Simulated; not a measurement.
**The pair Br···CH₂O, charge −1: a pair, distance and slip**

How does the energy of the pair Br···CH₂O, charge −1 change over two coordinates at once? A grid of runs gives the map.

Program: an electronic-structure code. Level of theory: RKS PBE0-D4/def2-SVPD. These are calculated values, not measurements.

## (1) Starting geometry

5 atoms, charge -1, spin multiplicity 1.

Atoms are counted from 1 here; the program's logs count them from 0.

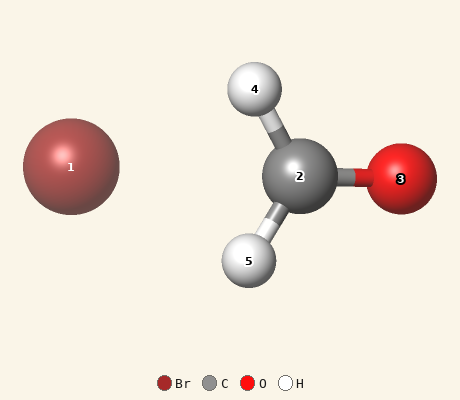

As it starts; colours as in the key; atoms are numbered from 1 in the order of the file.

As a file:

```xyz
5
CH2BrO
Br    0.1911    0.0401   -2.3862
C    -0.0513   -0.0116    0.5773
O    -1.0658   -0.3843    1.1616
H     0.7945   -0.7062    0.3353
H     0.1315    1.0620    0.3120
```

This geometry comes from a loose relaxation at PBE in a small basis, which is not shown.

## (2) Relaxing the molecule

input.yaml

```yaml
crystal:
  periodic: [false, false, false]
  atoms:
    - { symbol: Br, position_ang: [0.19111, 0.040141, -2.386209] }
    - { symbol: C, position_ang: [-0.051266, -0.011595, 0.577338] }
    - { symbol: O, position_ang: [-1.065781, -0.38431, 1.161637] }
    - { symbol: H, position_ang: [0.794471, -0.706218, 0.335293] }
    - { symbol: H, position_ang: [0.131467, 1.061982, 0.312041] }
total_charge: -1
basis:
  gaussian: { orbitals: def2-SVPD }
hamiltonian:
  xc: pbe0
  dispersion: d4
output:
  forces: true
relax:
  f_tol: 0.003
  max_steps: 120
```

Command:

```console
> dft run input.yaml --threads 1 --pin off --max-ram 2560MiB --backend cpu --events-out ev --progress --plain --runs-dir out
```

What it wrote, cut to the lines that bear on the results:

```text
Warning: RAYON_NUM_THREADS=1 ignored (pool sized by the plan → 1); use --threads N
[...]
Functional definition: PBE0
[...]
1039 factors; integrals over basis functions are off by at most 2.0e-4 eV
[...]
mean field -73142.64178081 eV, -2687.9425075816 hartree, gradient 2.1e-5 eV, S^2 0.000000; 0 other end points of the search recorded, 0 dependent functions left out
[...]
reference -73142.64181209 eV, -2687.9425087309 hartree; 26, 26 occupied and 74, 74 virtual orbitals, 1039 factors
relax step   1: F+E_penalty+E_count = -73142.70205309 eV  Δ(F+E_penalty+E_count) = +0.000e0 eV  max|allowed force component| = 1.145e0 eV/Å  Δτ_max = 0.0000 Å  (26 SCF iters, accepted)
[...]
relax step   3: F+E_penalty+E_count = -73142.70954070 eV  Δ(F+E_penalty+E_count) = +8.243e-3 eV  max|allowed force component| = 4.839e-1 eV/Å  Δτ_max = 0.0989 Å  (29 SCF iters, rejected (line search))
[...]
relax step   5: F+E_penalty+E_count = -73142.72269638 eV  Δ(F+E_penalty+E_count) = -3.558e-4 eV  max|allowed force component| = 1.002e-1 eV/Å  Δτ_max = 0.0121 Å  (31 SCF iters, accepted)
[...]
relax step   7: F+E_penalty+E_count = -73142.72397993 eV  Δ(F+E_penalty+E_count) = -6.863e-4 eV  max|allowed force component| = 2.589e-2 eV/Å  Δτ_max = 0.0317 Å  (30 SCF iters, accepted)
[...]
relax step   9: F+E_penalty+E_count = -73142.72406849 eV  Δ(F+E_penalty+E_count) = -1.494e-5 eV  max|allowed force component| = 1.317e-2 eV/Å  Δτ_max = 0.0036 Å  (25 SCF iters, accepted)
[...]
relax step  10: F+E_penalty+E_count = -73142.72400669 eV  Δ(F+E_penalty+E_count) = +6.180e-5 eV  max|allowed force component| = 3.864e-2 eV/Å  Δτ_max = 0.0058 Å  (30 SCF iters, rejected (line search))
[...]
relax step  11: F+E_penalty+E_count = -73142.72407056 eV  Δ(F+E_penalty+E_count) = -2.072e-6 eV  max|allowed force component| = 5.039e-4 eV/Å  Δτ_max = 0.0009 Å  (21 SCF iters, accepted)
1039 factors; integrals over basis functions are off by at most 1.8e-4 eV
[...]
mean field -73142.66674151 eV, -2687.9434248705 hartree, gradient 4.1e-5 eV, S^2 0.000000; 1 other end points of the search recorded, 0 dependent functions left out
[...]
reference -73142.66677292 eV, -2687.9434260247 hartree; 26, 26 occupied and 74, 74 virtual orbitals, 1039 factors
Total energy: -73142.72410197 eV, -2687.9455328282 hartree
Atom 0 at     0.275179     0.070458    -2.480010 Å, force     0.000013     0.000001    -0.000227 eV/Å
Atom 1 at    -0.068677    -0.017654     0.613680 Å, force    -0.000031    -0.000013     0.000128 eV/Å
Atom 2 at    -1.012428    -0.362617     1.289034 Å, force     0.000110     0.000042    -0.000073 eV/Å
Atom 3 at     0.731564    -0.721442     0.300263 Å, force     0.000138    -0.000504     0.000091 eV/Å
Atom 4 at     0.074362     1.031255     0.277133 Å, force    -0.000229     0.000473     0.000080 eV/Å
Dipole moment:     0.240755     0.095347     0.384387 e Å
```

It took 77 s on 1 thread of Arm Neoverse N1, shared host; peak memory 0.2 GiB.

Step by step: (the energy doesn't fall at every step)

| step | energy from step 1 (eV) | largest force component (eV/Å) |
| --- | --- | --- |
| 1 | 0.0000 | 1.1454 |
| 2 | -0.0157 | 0.3036 |
| 3 | -0.0075 | 0.4839 |
| 4 | -0.0203 | 0.0810 |
| 5 | -0.0206 | 0.1002 |
| 6 | -0.0212 | 0.0811 |
| 7 | -0.0219 | 0.0259 |
| 8 | -0.0220 | 0.0161 |
| 9 | -0.0220 | 0.0132 |
| 10 | -0.0220 | 0.0386 |
| 11 | -0.0220 | 0.0005 |

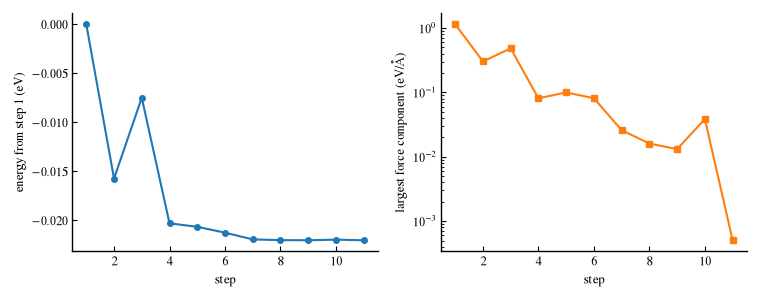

Energy and force, step by step.

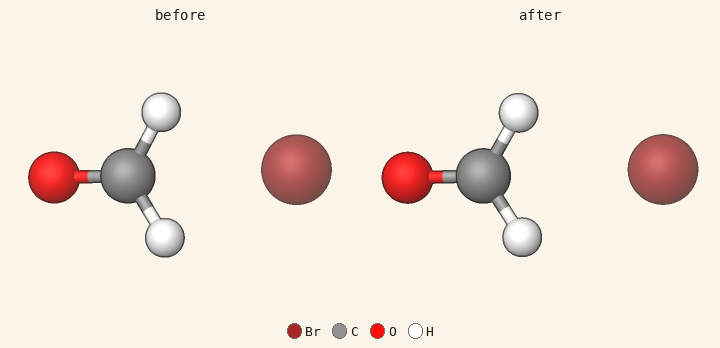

Before and after, at one scale.

Close pairs (by a distance rule), those that changed most:

| bond | before (Å) | after (Å) | change (Å) |
| --- | --- | --- | --- |
| C2–O3 | 1.229 | 1.211 | -0.018 |
| C2–H4 | 1.121 | 1.111 | -0.010 |
| C2–H5 | 1.121 | 1.111 | -0.010 |

## (3) The part CH2O alone, at the geometry typed

input.yaml

```yaml
crystal:
  periodic: [false, false, false]
  atoms:
    - { symbol: C, position_ang: [-0.068677, -0.017654, 0.61368] }
    - { symbol: O, position_ang: [-1.012428, -0.362617, 1.289034] }
    - { symbol: H, position_ang: [0.731564, -0.721442, 0.300263] }
    - { symbol: H, position_ang: [0.074362, 1.031255, 0.277133] }
basis:
  gaussian: { orbitals: def2-SVPD }
hamiltonian:
  xc: pbe0
  dispersion: d4
output:
  forces: true
```

Command:

```console
> dft run input.yaml --threads 1 --pin off --max-ram 2560MiB --backend cpu --events-out ev --progress --plain --runs-dir out
```

What it wrote, cut to the lines that bear on the results:

```text
Warning: RAYON_NUM_THREADS=1 ignored (pool sized by the plan → 1); use --threads N
[...]
[... 1 set-up line as earlier in the session ...]
[...]
482 factors; their error is unknown
[...]
mean field -3110.07759896 eV, -114.2932436753 hartree, gradient 4.2e-5 eV, S^2 0.000000; 0 other end points of the search recorded, 0 dependent functions left out
[...]
reference -3110.07762335 eV, -114.2932445720 hartree; 8, 8 occupied and 51, 51 virtual orbitals, 482 factors
Total energy: -3110.09724680 eV, -114.2939657201 hartree
Atom 0 at    -0.068677    -0.017654     0.613680 Å, force    -0.729612    -0.264865     0.660422 eV/Å
Atom 1 at    -1.012428    -0.362617     1.289034 Å, force     0.829592     0.302638    -0.638863 eV/Å
Atom 2 at     0.731564    -0.721442     0.300263 Å, force     0.016176    -0.195346    -0.008451 eV/Å
Atom 3 at     0.074362     1.031255     0.277133 Å, force    -0.116156     0.157573    -0.013108 eV/Å
Dipole moment:     0.401848     0.146915    -0.285274 e Å
```

It took 1.1 s on 1 thread of Arm Neoverse N1, shared host; peak memory 0.087 GiB.

## (4) Reference: Br− by itself, as typed

input.yaml

```yaml
crystal:
  periodic: [false, false, false]
  atoms:
    - { symbol: Br, position_ang: [0.275179, 0.070458, -2.48001] }
total_charge: -1
basis:
  gaussian: { orbitals: def2-SVPD }
hamiltonian:
  xc: pbe0
```

Command:

```console
> dft run input.yaml --threads 1 --pin off --max-ram 2560MiB --backend cpu --events-out ev --progress --plain --runs-dir out
```

What it wrote:

```text
Warning: RAYON_NUM_THREADS=1 ignored (pool sized by the plan → 1); use --threads N
Engine: dft, aarch64-unknown-linux-gnu
[... 1 set-up line as earlier in the session ...]
  parameter a = 0.25
  parameter kappa = 0.804
  parameter beta = 0.06672455060314922
  exchange = (1 - a)*pbe_x(kappa = kappa, mu = beta*pi^2/3) + a*exact_x
  correlation = pbe_c(beta = beta)
276 factors; integrals over basis functions are off by at most 5.7e-5 eV
mean field evaluation 1: about -70030.5164 eV, gradient 2.9e1 eV
mean field evaluation 2: about -70030.5257 eV, gradient 3.2e1 eV
mean field evaluation 4: about -70032.1093 eV, gradient 1.9e-1 eV
mean field evaluation 8: about -70032.1111 eV, gradient 3.2e-4 eV
mean field -70032.11113746 eV, -2573.6326148317 hartree, gradient 9.8e-6 eV, S^2 0.000000; 0 other end points of the search recorded, 0 dependent functions left out
reference -70032.11115424 eV, -2573.6326154484 hartree; 18, 18 occupied and 23, 23 virtual orbitals, 276 factors
Total energy: -70032.11115424 eV, -2573.6326154484 hartree
```

Wall time 0.64 s (1 thread of Arm Neoverse N1, shared host); peak memory 0.069 GiB.

## (5) The grid

First coordinate, separation of C2 and Br1 along their line in the relaxed pair: 15 values from 2.616 to 4.616 Å. Second coordinate, sideways slip of Br1: 15 values from −2.200 Å.

Nothing else is relaxed (both partners rigid). Energies count from the ion and the molecule far apart, frozen as in the relaxed pair, each in its own basis (no counterpoise correction). Points are written as (first, second).

Of the runs on the grid, 1 are shown in the steps below; the others differ only in the two coordinates.

## (6) The run at (3.089 Å, 0.000 Å)

input.yaml

```yaml
crystal:
  periodic: [false, false, false]
  atoms:
    - { symbol: Br, position_ang: [0.27242, 0.069751, -2.455186] }
    - { symbol: C, position_ang: [-0.068677, -0.017654, 0.61368] }
    - { symbol: O, position_ang: [-1.012428, -0.362617, 1.289034] }
    - { symbol: H, position_ang: [0.731564, -0.721442, 0.300263] }
    - { symbol: H, position_ang: [0.074362, 1.031255, 0.277133] }
total_charge: -1
basis:
  gaussian: { orbitals: def2-SVPD }
hamiltonian:
  xc: pbe0
  dispersion: d4
output:
  forces: true
```

Command:

```console
> dft run input.yaml --threads 1 --pin off --max-ram 2560MiB --backend cpu --events-out ev --progress --plain --runs-dir out
```

What it wrote, cut to the lines that bear on the results:

```text
Warning: RAYON_NUM_THREADS=1 ignored (pool sized by the plan → 1); use --threads N
[...]
[... 1 set-up line as earlier in the session ...]
[...]
976 factors; integrals over basis functions are off by at most 8.9e-4 eV
[...]
mean field -73142.66601387 eV, -2687.9433981299 hartree, gradient 5.1e-5 eV, S^2 0.000000; 0 other end points of the search recorded, 0 dependent functions left out
[...]
reference -73142.66604526 eV, -2687.9433992837 hartree; 26, 26 occupied and 74, 74 virtual orbitals, 976 factors
Total energy: -73142.72377625 eV, -2687.9455208585 hartree
Atom 0 at     0.272420     0.069751    -2.455186 Å, force    -0.001633    -0.000967    -0.026852 eV/Å
Atom 1 at    -0.068677    -0.017654     0.613680 Å, force     0.015313     0.005709    -0.002478 eV/Å
Atom 2 at    -1.012428    -0.362617     1.289034 Å, force    -0.020919    -0.007693     0.011405 eV/Å
Atom 3 at     0.731564    -0.721442     0.300263 Å, force     0.002812     0.003629     0.008934 eV/Å
Atom 4 at     0.074362     1.031255     0.277133 Å, force     0.004427    -0.000678     0.008991 eV/Å
Dipole moment:     0.242996     0.096009     0.370853 e Å
```

It took 5.7 s on 1 thread of Arm Neoverse N1, shared host; peak memory 0.18 GiB.

On the map this point reads −4157 cm⁻¹.

## (7) All points together

120 points were computed, 105 more follow by symmetry. Energies in cm⁻¹, from the ion and the molecule far apart, frozen as in the relaxed pair, each in its own basis (no counterpoise correction):

| sideways slip of Br1 (Å) ↓, separation of C2 and Br1 along their line in the relaxed pair (Å) → | 2.616 | 2.665 | 2.747 | 2.847 | 2.962 | 3.089 | 3.226 | 3.374 | 3.529 | 3.693 | 3.864 | 4.043 | 4.228 | 4.419 | 4.616 |
| --- | --- | --- | --- | --- | --- | --- | --- | --- | --- | --- | --- | --- | --- | --- | --- |
| 2.200 | −3267 | −3288 | −3296 | −3270 | −3203 | −3098 | −2962 | −2801 | −2629 | −2450 | −2273 | −2099 | −1934 | −1779 | −1636 |
| 1.886 | −3217 | −3301 | −3392 | −3438 | −3423 | −3347 | −3222 | −3057 | −2871 | −2672 | −2471 | −2274 | −2087 | −1911 | −1749 |
| 1.571 | −3000 | −3171 | −3380 | −3527 | −3587 | −3558 | −3455 | −3294 | −3098 | −2881 | −2659 | −2440 | −2231 | −2036 | −1856 |
| 1.257 | −2699 | −2968 | −3308 | −3568 | −3712 | −3736 | −3659 | −3504 | −3301 | −3069 | −2828 | −2588 | −2360 | −2146 | −1950 |
| 0.943 | −2436 | −2792 | −3246 | −3606 | −3823 | −3892 | −3836 | −3686 | −3476 | −3230 | −2972 | −2714 | −2468 | −2239 | −2029 |
| 0.629 | −2296 | −2710 | −3240 | −3665 | −3928 | −4025 | −3981 | −3830 | −3612 | −3354 | −3082 | −2811 | −2551 | −2310 | −2088 |
| 0.314 | −2265 | −2707 | −3274 | −3729 | −4013 | −4121 | −4080 | −3926 | −3700 | −3434 | −3152 | −2871 | −2603 | −2354 | −2125 |
| 0.000 | −2270 | −2719 | −3295 | −3757 | −4047 | −4157 | −4115 | −3959 | −3731 | −3461 | −3176 | −2892 | −2621 | −2369 | −2138 |
| −0.314 | −2265 | −2707 | −3274 | −3729 | −4013 | −4121 | −4080 | −3926 | −3700 | −3434 | −3152 | −2871 | −2603 | −2354 | −2125 |
| −0.629 | −2296 | −2710 | −3240 | −3665 | −3928 | −4025 | −3981 | −3830 | −3612 | −3354 | −3082 | −2811 | −2551 | −2310 | −2088 |
| −0.943 | −2436 | −2792 | −3246 | −3606 | −3823 | −3892 | −3836 | −3686 | −3476 | −3230 | −2972 | −2714 | −2468 | −2239 | −2029 |
| −1.257 | −2699 | −2968 | −3308 | −3568 | −3712 | −3736 | −3659 | −3504 | −3301 | −3069 | −2828 | −2588 | −2360 | −2146 | −1950 |
| −1.571 | −3000 | −3171 | −3380 | −3527 | −3587 | −3558 | −3455 | −3294 | −3098 | −2881 | −2659 | −2440 | −2231 | −2036 | −1856 |
| −1.886 | −3217 | −3301 | −3392 | −3438 | −3423 | −3347 | −3222 | −3057 | −2871 | −2672 | −2471 | −2274 | −2087 | −1911 | −1749 |
| −2.200 | −3267 | −3288 | −3296 | −3270 | −3203 | −3098 | −2962 | −2801 | −2629 | −2450 | −2273 | −2099 | −1934 | −1779 | −1636 |

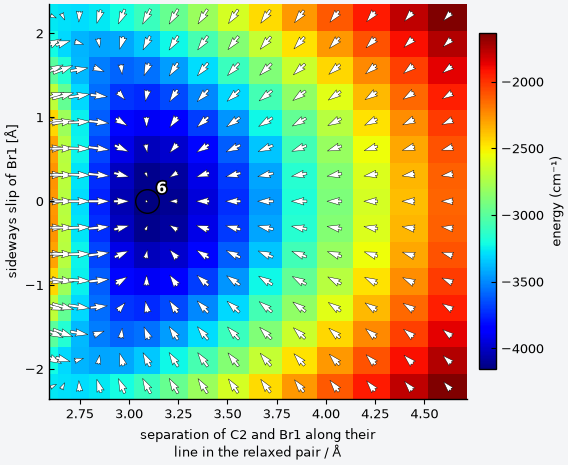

The map; numbers mark the steps of this session that print a point's run. In the figure: one coloured cell a grid point, arrows along the force (downhill), longer where it is stronger.

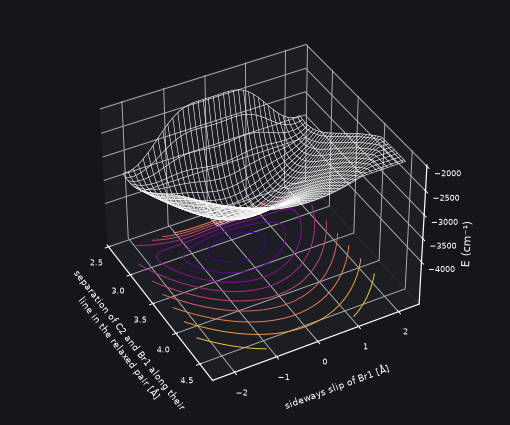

The same map in relief. In the figure: a relief with its contours projected below, the highest walls cut off. Between grid points the surface is interpolated.

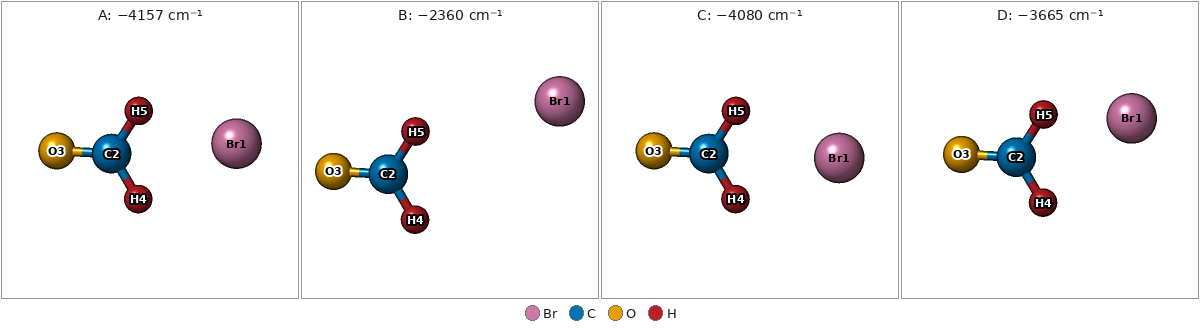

Structures on the grid, at one scale: A at (3.089 Å, 0.000 Å); B at (4.228 Å, 1.257 Å); C at (3.226 Å, −0.314 Å); D at (2.847 Å, 0.629 Å).

The largest force on an atom (eV/Å) at each point:

```
sideways slip of Br1 (Å) ↓, separation of C2 and Br1 along their line in the relaxed pair (Å) →  2.616  2.665  2.747  2.847  2.962  3.089  3.226  3.374  3.529  3.693  3.864  4.043  4.228  4.419  4.616
                                                                                          2.200   0.79   0.78   0.76   0.74   0.72   0.70   0.69   0.68   0.67   0.67   0.68   0.71   0.74   0.76   0.79
                                                                                          1.886   0.82   0.79   0.76   0.73   0.70   0.67   0.65   0.64   0.63   0.63   0.65   0.68   0.71   0.74   0.77
                                                                                          1.571   0.84   0.81   0.76   0.71   0.67   0.63   0.60   0.59   0.58   0.58   0.61   0.65   0.68   0.72   0.75
                                                                                          1.257   0.85   0.80   0.73   0.67   0.61   0.57   0.53   0.52   0.51   0.52   0.57   0.61   0.66   0.69   0.73
                                                                                          0.943   1.01   0.83   0.67   0.59   0.52   0.47   0.44   0.43   0.43   0.47   0.53   0.59   0.63   0.68   0.71
                                                                                          0.629   1.17   0.96   0.67   0.46   0.39   0.34   0.32   0.32   0.36   0.44   0.51   0.57   0.62   0.66   0.70
                                                                                          0.314   1.25   1.03   0.72   0.44   0.23   0.18   0.18   0.23   0.33   0.41   0.49   0.55   0.61   0.65   0.69
                                                                                          0.000   1.27   1.05   0.74   0.45   0.20   0.03   0.10   0.22   0.32   0.41   0.48   0.55   0.60   0.65   0.69
                                                                                         −0.314   1.25   1.03   0.72   0.44   0.23   0.18   0.18   0.23   0.33   0.41   0.49   0.55   0.61   0.65   0.69
                                                                                         −0.629   1.17   0.96   0.67   0.46   0.39   0.34   0.32   0.32   0.36   0.44   0.51   0.57   0.62   0.66   0.70
                                                                                         −0.943   1.01   0.83   0.67   0.59   0.52   0.47   0.44   0.43   0.43   0.47   0.53   0.59   0.63   0.68   0.71
                                                                                         −1.257   0.85   0.80   0.73   0.67   0.61   0.57   0.53   0.52   0.51   0.52   0.57   0.61   0.66   0.69   0.73
                                                                                         −1.571   0.84   0.81   0.76   0.71   0.67   0.63   0.60   0.59   0.58   0.58   0.61   0.65   0.68   0.72   0.75
                                                                                         −1.886   0.82   0.79   0.76   0.73   0.70   0.67   0.65   0.64   0.63   0.63   0.65   0.68   0.71   0.74   0.77
                                                                                         −2.200   0.79   0.78   0.76   0.74   0.72   0.70   0.69   0.68   0.67   0.67   0.68   0.71   0.74   0.76   0.79
```

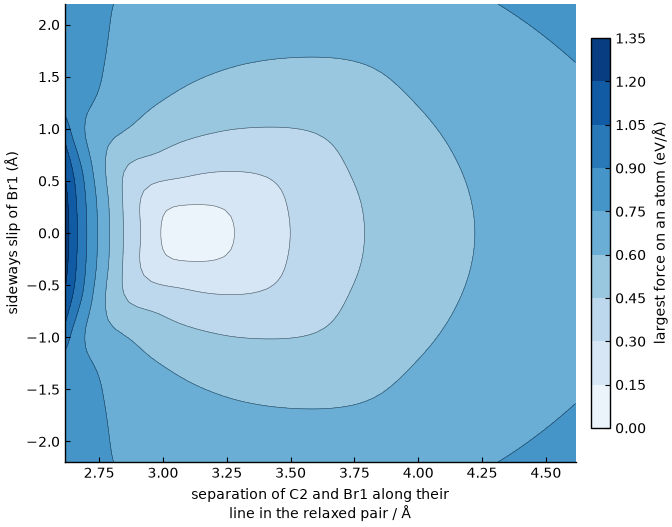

The largest force on an atom over the grid. In the figure: filled contours. Between grid points the surface is interpolated.

## (8) Summary of results

| quantity | value |
| --- | --- |
| lowest point | (3.089 Å, 0.000 Å), −4157 cm⁻¹ |
| highest computed point | (4.616 Å, −2.200 Å), 2521 cm⁻¹ above the lowest |
| largest force on an atom (eV/Å) | 0.03 at (3.089 Å, 0.000 Å) to 1.27 at (2.616 Å, 0.000 Å); 0.03 at the lowest point |
| time for the whole task | 13 min on 1 thread, shared host |

**Reading.** The lowest computed point is at (3.089 Å, 0.000 Å), −4157 cm⁻¹ from the ion and the molecule far apart, frozen as in the relaxed pair, each in its own basis (no counterpoise correction). No other kind of well shows on this grid. The highest computed point, (4.616 Å, −2.200 Å), lies 2521 cm⁻¹ above the lowest. Round the minimum the two coordinates are nearly uncoupled. No counterpoise correction was made, so wells between separate parts tend to come out somewhat too deep.
